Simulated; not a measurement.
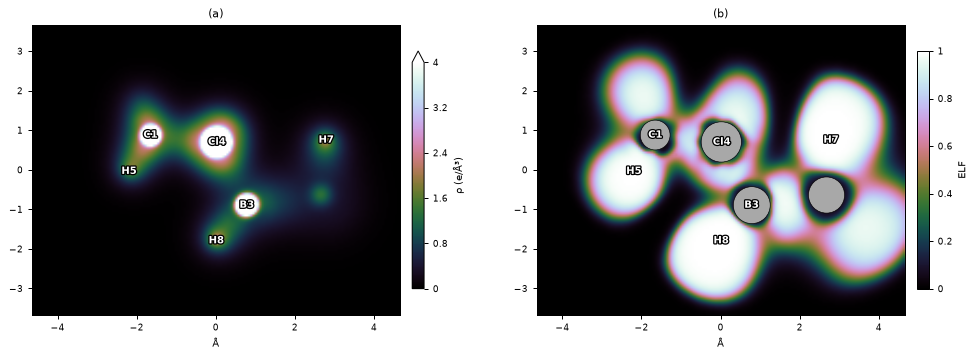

Figure 1: CH4BClSi. (a) total electron density; (b) ELF on the plane of atoms C1, Cl4 and B3. Grey discs cover the atomic cores in the ELF map.

Geometry: PBE0-D4/def2-TZVP.

The calculation used RKS PBE0-D4/def2-TZVPP.

```xyz
8

C     0.1707    1.6051   -0.9931
Si    0.0162   -2.1335    1.7179
B    -0.3912   -1.1763    0.0328
Cl   -0.0093    0.5361    0.2922
H     0.2155    1.1311   -1.9635
H     0.8579    2.3990   -0.7314
H    -0.3246   -0.9463    2.6126
H    -0.5499   -1.4564   -1.1138
```

**What does the map show?**

- The plane passes through C, B, Cl and H nuclei.
- C–Cl (1.68 Å): ρ at the midpoint is about 1.6 e/Å³; the ELF peaks at about 0.85 between the atoms (localised, covalent bonding).
- B–Cl (1.77 Å): ρ at the midpoint is about 1.3 e/Å³; the ELF peaks at about 0.90 between the atoms; a polar covalent bond.
- C–H (1.08 Å): ρ at the midpoint is about 2.1 e/Å³; the ELF climbs to about 1 towards the hydrogen, as it does in any bond to H: an ordinary covalent bond to hydrogen.
- B–H (1.19 Å): ρ is about 1.3 e/Å³ halfway; the ELF climbs to about 1 towards the hydrogen; an ordinary covalent bond to hydrogen.
- The ELF also peaks beside Si2 and Cl4, away from the bonds: lone-pair regions.

Run time: the PBE0-D4/def2-TZVPP run behind this (8 atoms in its input) took 4 s (wall time) on 2 threads of Arm Neoverse V2. Launch command: `dft run in.yaml --threads 2 --pin off --events-out ev --progress --plain --max-ram 4352MiB`. The host was shared, so the time is rough. The program was a development build.
